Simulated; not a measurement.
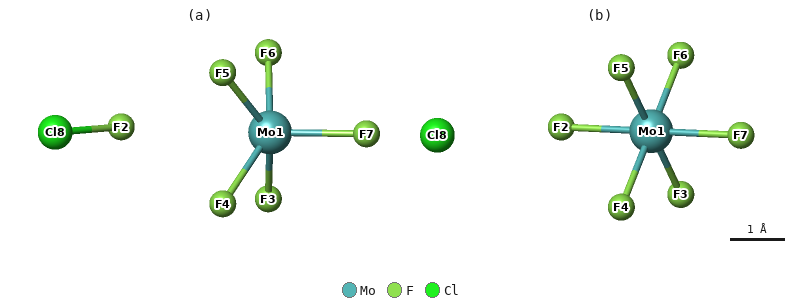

The structure of MoClF6 (multiplicity 2) before (left) and after (right) a relaxation, at one scale.

The picture is a ball-and-stick view, seen face on.

The run was meant to prepare an end point of a later path (reaction) calculation, from a guessed geometry; whether the relaxed structure still is that end point isn't judged here.

All numbers below come from UKS PBE/def2-SVP.

Input file:
```yaml
crystal:
  periodic: [false, false, false]
  atoms:
    - { symbol: Mo, position_ang: [-0.001457, 0.001589, -0.353328] }
    - { symbol: F, position_ang: [0.411811, -0.41295, 2.55099] }
    - { symbol: F, position_ang: [1.839336, 0.093425, -0.115077] }
    - { symbol: F, position_ang: [-0.001053, 1.734625, 0.335937] }
    - { symbol: F, position_ang: [-1.734496, 0.000871, 0.336081] }
    - { symbol: F, position_ang: [-0.093235, -1.839232, -0.115037] }
    - { symbol: F, position_ang: [0.016904, -0.016875, -2.167481] }
    - { symbol: Cl, position_ang: [-0.43781, 0.438549, 3.597915] }
magnetization:
  spin_polarized: true
  initial_magnetization: 1
basis:
  gaussian: { orbitals: def2-SVP }
hamiltonian:
  xc: pbe
relax:
  f_tol: 0.03
  max_steps: 50
output:
  orbitals: {}
```

Launched with:
```bash
dft run input.yaml --threads 4 --pin off --max-ram 5120MiB --backend cpu --events-out ev --progress --plain --runs-dir out
```

### Summarise the run.

The atom that moves furthest after the best rigid fit is F2 (0.75 Å). By element the largest moves are F 0.75 Å, Cl 0.65 Å, Mo 0.42 Å. Near-neighbour distances that change, for instance: F2–Cl8 1.595 → 2.779 Å, Mo1–F2 2.963 → 1.853 Å, Mo1–F7 1.814 → 1.841 Å, Mo1–F4 1.865 → 1.840 Å. New bonds form, among them: Mo1–F2 (2.96 → 1.85 Å). Bonds break, among them: F2–Cl8 (1.59 → 2.78 Å). Bond angles that change, for instance: F3–Mo1–F5 150.8° → 179.6°, F4–Mo1–F7 112.3° → 90.3°, F4–Mo1–F5 82.2° → 90.2°. The energy falls by 45.2 kcal/mol in 12 accepted moves (13 points after the start). Largest force component: 2.1 eV/Å at the start, 0.0052 eV/Å at the end. The line search rejected the trial step at point 12 of the run, counted from 0. The forces were under the threshold at step 10 (counted from 0), but the run went on from there.

Limits of the set-up: the start holds two separate molecules, 3.0 Å apart at their closest, whose relative position is a soft coordinate and is computed without a dispersion correction.

Timing: the PBE/def2-SVP relaxation behind this (8 atoms in its input) took 1.9 min on 4 threads of Arm Neoverse V1, with a peak memory of 0.41 GiB. The host was shared, so the time is rough. The program was a development build.
